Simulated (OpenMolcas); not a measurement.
# C8H8 (styrene), step by step

Wanted: the energy (singlet C8H8, HF/ANO-R0), then a single-point energy (singlet C8H8, CASSCF(4,4)/ANO-R1), then a single-point energy (singlet C8H8, CASPT2(4,4)/ANO-R1), then the energy (triplet C8H8, CASPT2(4,4)/ANO-R1) of C8H8. 

The calculation is run with OpenMolcas 26.06.

## 1. The molecule

The species is C8H8 (16 atoms), meant as a singlet with charge 0. As SMILES, `C=Cc1ccccc1`. The shape is that of a GFN2-xTB optimisation. This is one conformer, not always the lowest.

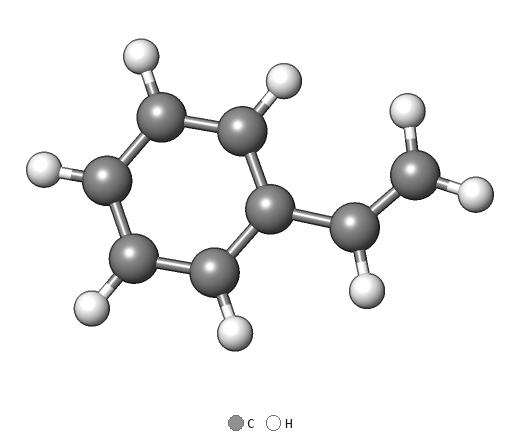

The structure, seen from a chosen angle (carbon grey, hydrogen white).

## 2. The energy at HF/ANO-R0 (sfX2C) (run 1)

input.xyz

```xyz
16

C      2.795880    -0.533560     0.125920
C      1.585860    -0.945180     0.484430
C      0.314380    -0.304120     0.170190
C      0.216580     0.864870    -0.585810
C     -1.013530     1.432380    -0.854450
C     -2.174910     0.847870    -0.375840
C     -2.095680    -0.312390     0.375970
C     -0.865670    -0.880200     0.645090
H      2.962320     0.355500    -0.458050
H      3.678820    -1.080420     0.409580
H      1.496600    -1.849890     1.074400
H      1.110030     1.334390    -0.967480
H     -1.068690     2.337120    -1.442760
H     -3.135200     1.294200    -0.588620
H     -2.996340    -0.774790     0.753880
H     -0.810450    -1.785780     1.233550
```

step1.inp

```
* C8H8 Hartree-Fock

&GATEWAY
  COORD=input.xyz
  BASIS=ANO-R0
  GROUP=NoSym

&SEWARD

&SCF
  PRORBITALS=1 1
```

Started as:

```console
$ export MOLCAS_MEM=1860
$ pymolcas step1.inp > step1.log
```

Standard output (excerpt; [...] marks lines left out):

```text
--- Start Module: gateway ---
[...]
--- Stop Module: gateway /rc=_RC_ALL_IS_WELL_ ---
--- Start Module: seward ---
[...]
      Basis functions           48
--- Stop Module: seward /rc=_RC_ALL_IS_WELL_ ---
[...]
--- Start Module: scf ---
[...]
       Convergence after  11 Iterations
[...]
::    Total SCF energy                               -306.7735295245
[...]
      Total spin, S                                     0.0000000000
[...]
      Total electronic charge=   56.000000
      Total            charge=   -0.000000
[...]
      Dipole Moment (debye):
      Origin of the operator (angstrom)=   -0.1307    0.0179   -0.0015
                   X= -3.8127E-01               Y= -4.7159E-02               Z=  6.0901E-02           Total=  3.8897E-01
      Quadrupole Moment (debye*angstrom):
[...]
--- Stop Module: scf /rc=_RC_ALL_IS_WELL_ ---
[...]
```

Run time: 9.9 s. Hardware: 1 thread of Arm Neoverse N1, shared host; peak memory 0.39 GiB.

## 3. A single-point energy at CASSCF(4,4)/ANO-R1 (sfX2C, RICD fitting) (run 2)

input.xyz is that of step 2.

step2.input

```
* C8H8 CASSCF
&GATEWAY
COORD
input.xyz
BASIS
ANO-R0
GROUP
NoSym
&SEWARD
&RASSCF
FILEORB
$CurrDir/step1.ScfOrb
SPIN
1
NACTEL
4 0 0
INACTIVE
26
RAS2
4
ORBLISTING
Nothing
>>> COPY $Project.RunFile RUNFIL1
>>> COPY $Project.RasOrb INPORB
&GATEWAY
COORD
input.xyz
BASIS
ANO-R1
GROUP
NoSym
RICD
&SEWARD
>>> COPY $Project.RunFile RUNFIL2
&EXPBAS
&RASSCF
FILEORB
$Project.ExpOrb
SPIN
1
NACTEL
4 0 0
INACTIVE
26
RAS2
4
ORBLISTING
Nothing
```

Started as:

```console
$ export MOLCAS_MEM=1860
$ pymolcas step2.input > step2.log
```

Standard output (excerpt; [...] marks lines left out):

```text
--- Start Module: gateway ---
[...]
--- Stop Module: gateway /rc=_RC_ALL_IS_WELL_ ---
[...]
      Basis functions           48
[...]
      Number of active orbitals                  4
[...]
      Spin quantum number                      0.0
[...]
      Active orbitals                            4
[...]
      Number of CSFs                            20
[...]
      Number of root(s) required                 1
[...]
      Convergence after 38 iterations
[...]
      printout of CI-coefficients larger than  0.05 for root  1
      energy=    -306.821998
      conf/sym  1111     Coeff  Weight
             1  2200  -0.96177 0.92500
             6  2020   0.15500 0.02402
            10  udud   0.11743 0.01379
            14  0202   0.14535 0.02113
            15  uudd  -0.10672 0.01139
      Natural orbitals and occupation numbers for root  1
      sym 1:   1.926572   1.920849   0.079212   0.073367
      ************************************************************************************************************************
      *                                                    Final results                                                     *
[...]
::    RASSCF root number  1 Total energy:   -306.82199829
[...]
      Basis functions          152
[...]
--- Start Module: expbas ---
[...]
--- Stop Module: expbas /rc=_RC_ALL_IS_WELL_ ---
--- Start Module: rasscf ---
[...]
      Convergence after 19 iterations
[...]
      Natural orbitals and occupation numbers for root  1
      sym 1:   1.936821   1.934642   0.066034   0.062503
      ************************************************************************************************************************
      *                                                    Final results                                                     *
[...]
::    RASSCF root number  1 Total energy:   -307.82654906
[...]
      Total electronic charge=   56.000000
      Total            charge=   -0.000000
[...]
      Dipole Moment (debye):
      Origin of the operator (angstrom)=   -0.1307    0.0179   -0.0015
                   X= -1.9606E-01               Y=  8.4118E-02               Z= -3.8105E-02           Total=  2.1672E-01
      Quadrupole Moment (debye*angstrom):
[...]
--- Stop Module: rasscf /rc=_RC_ALL_IS_WELL_ ---
[...]
```

Wall time 61 s (1 thread of Arm Neoverse N1, shared host); peak memory 0.39 GiB.

Run 3 isn't shown in full; the table further down has it.

## 4. The triplet: the energy at CASPT2(4,4)/ANO-R1 (sfX2C, RICD fitting, ipea shift 0.25 Eh, pt2 variant SS) (run 4)

step4.inp

```
&GATEWAY
Coord
16
angstrom
C        2.795880      -0.533560       0.125920
C        1.585860      -0.945180       0.484430
C        0.314380      -0.304120       0.170190
C        0.216580       0.864870      -0.585810
C       -1.013530       1.432380      -0.854450
C       -2.174910       0.847870      -0.375840
C       -2.095680      -0.312390       0.375970
C       -0.865670      -0.880200       0.645090
H        2.962320       0.355500      -0.458050
H        3.678820      -1.080420       0.409580
H        1.496600      -1.849890       1.074400
H        1.110030       1.334390      -0.967480
H       -1.068690       2.337120      -1.442760
H       -3.135200       1.294200      -0.588620
H       -2.996340      -0.774790       0.753880
H       -0.810450      -1.785780       1.233550
Basis = ANO-R1
Group = NoSym
RICD
&SEWARD
&RASSCF
FileOrb = $CurrDir/step2.RasOrb
Spin = 3
Nactel = 4 0 0
Inactive = 26
Ras2 = 4
OrbListing = Nothing
&CASPT2
Imaginary = 0.2
```

Started as:

```console
$ export MOLCAS_MEM=1860
$ pymolcas step4.inp > step4.log
```

Standard output (excerpt; [...] marks lines left out):

```text
--- Start Module: gateway ---
[...]
--- Stop Module: gateway /rc=_RC_ALL_IS_WELL_ ---
[...]
      Basis functions          152
[...]
--- Start Module: rasscf ---
[...]
      Number of active orbitals                  4
[...]
      Spin quantum number                      1.0
[...]
      Active orbitals                            4
[...]
      Number of CSFs                            15
[...]
      Number of root(s) required                 1
[...]
      Convergence after 29 iterations
[...]
      printout of CI-coefficients larger than  0.05 for root  1
      energy=    -307.683451
      conf/sym  1111     Coeff  Weight
             1  2uu0  -0.95584 0.91362
             4  u20u  -0.19041 0.03626
             6  uduu  -0.08738 0.00763
             7  02uu   0.06543 0.00428
            10  uuud   0.07063 0.00499
            11  uu02  -0.05315 0.00282
[...]
      Natural orbitals and occupation numbers for root  1
      sym 1:   1.887736   1.035017   0.966515   0.110732
      ************************************************************************************************************************
      *                                                    Final results                                                     *
[...]
::    RASSCF root number  1 Total energy:   -307.68345060
[...]
      Total electronic charge=   56.000000
      Total            charge=   -0.000000
[...]
      Dipole Moment (debye):
      Origin of the operator (angstrom)=   -0.1307    0.0179   -0.0015
                   X= -5.6876E-01               Y=  2.1516E-01               Z= -9.4037E-02           Total=  6.1533E-01
      Quadrupole Moment (debye*angstrom):
[...]
--- Stop Module: rasscf /rc=_RC_ALL_IS_WELL_ ---
[...]
--- Start Module: caspt2 ---
[...]
      E2 (Variational):          -1.0304494581
      Total energy:            -308.7139000560
[...]
      Reference weight:           0.72776
[...]
::    CASPT2 Root  1     Total energy:   -308.71390006
[...]
--- Stop Module: caspt2 /rc=_RC_ALL_IS_WELL_ ---
[...]
```

It took 76 s on 1 thread of Arm Neoverse N1, shared host; peak memory 0.22 GiB.

## 5. Overview of the runs

| run | level | integral approximation | active rule | partner | energy (Eh) | dipole moment (D) of the reference | wall time |
| --- | --- | --- | --- | --- | --- | --- | --- |
| 1 | HF/ANO-R0 (sfX2C) | none | – | base | -306.773530 | 0.39 | 9.9 s |
| 2 | CASSCF(4,4)/ANO-R1 (sfX2C, RICD fitting) | RICD | frontier window | base | -307.826549 | 0.22 | 61 s |
| 3 | CASPT2(4,4)/ANO-R1 (sfX2C, RICD fitting, ipea shift 0.25 Eh, pt2 variant SS) | RICD | frontier window | base | -308.858419 | 0.22 | 41 s |
| 4 | CASPT2(4,4)/ANO-R1 (sfX2C, RICD fitting, ipea shift 0.25 Eh, pt2 variant SS) | RICD | frontier window | triplet | – | – | 76 s |

## 6. Results

| quantity | value |
| --- | --- |
| run 3, CASPT2(4,4)/ANO-R1: total energy | -308.85842 Eh |
| run 3, CASPT2(4,4)/ANO-R1: dipole moment (CASSCF density) | 0.22 D |

**Reading.** In run 1 the basis is minimal, so the values are rough. All runs together took 3.1 min, the longest 76 s. 1 of the 4 runs ended normally but are set aside, since settings or state are in doubt.
